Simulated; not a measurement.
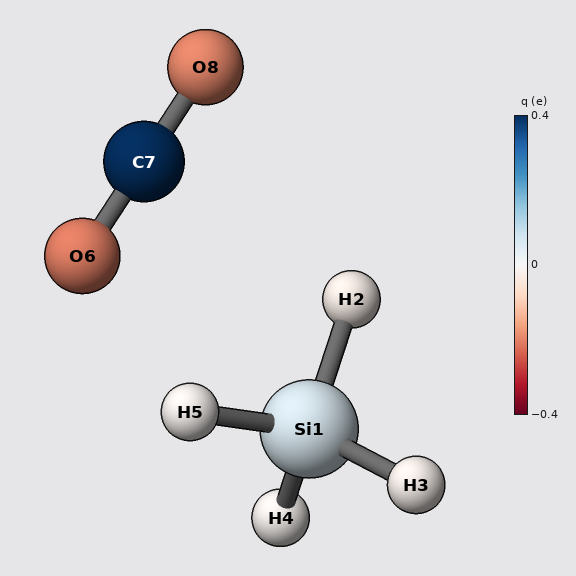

Atoms are coloured by their Mulliken charges. Computed geometry: PBE0-D4/def2-TZVP optimisation. Method: RKS PBE0-D4/def2-TZVP.

Q: Which atom carries the highest charge (most positive or least negative)?

A: C7 (0.40 e).

Q: And the lowest?

A: O6 (−0.20 e).

List the Mulliken charges.

```tsv
atom	value (e)
Si1	0.06
H2	−0.02
H3	−0.02
H4	−0.01
H5	−0.01
O6	−0.20
C7	0.40
O8	−0.19
```

Mulliken values depend strongly on the basis set and can even reverse the polarity of a bond.

The PBE0-D4/def2-TZVP vibrational analysis behind this (8 atoms in its input) took 78 s of wall time on 2 threads of Arm Neoverse V1. The host was shared, and the program was a development build.
